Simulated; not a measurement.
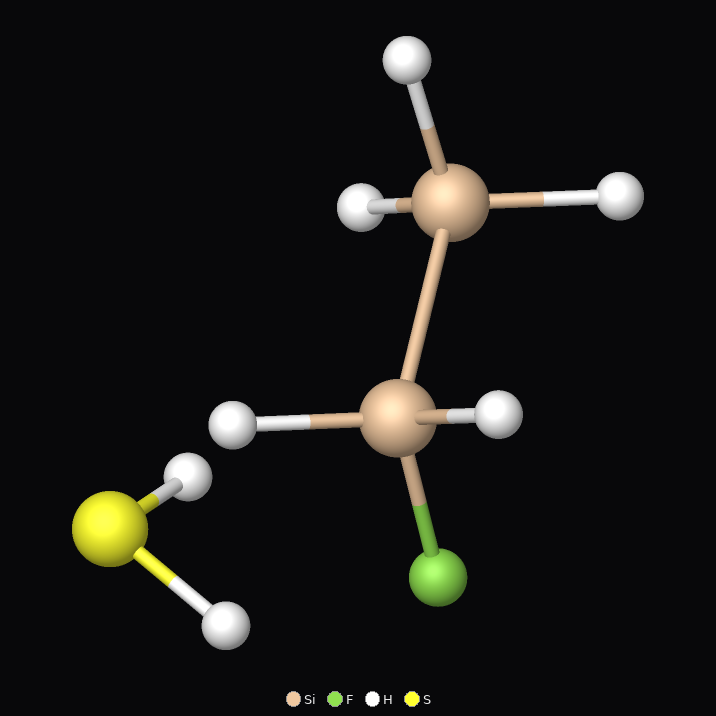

Sticks follow a distance rule. Harmonic vibrations computed with RKS PBE0-D4/def2-TZVP at a stationary point of the same level.

Minimum or transition state?

Answer. A minimum: no imaginary frequency, and the lowest mode lies at 42 cm⁻¹.

List the wavenumbers.

Answer. 27 modes: 42, 54, 66, 68, 98, 120, 166, 199, 364, 410, 515, 610, 734, 836, 843, 902, 931, 940, 952, 1211, 2209, 2218, 2224, 2235, 2243, 2723, 2738 cm⁻¹.

Run time: a run of the PBE0-D4/def2-TZVP vibrational analysis behind this (11 atoms in its input) needed 2.1 min on 4 threads of Arm Neoverse V1. The host was shared, and the program was a development build.
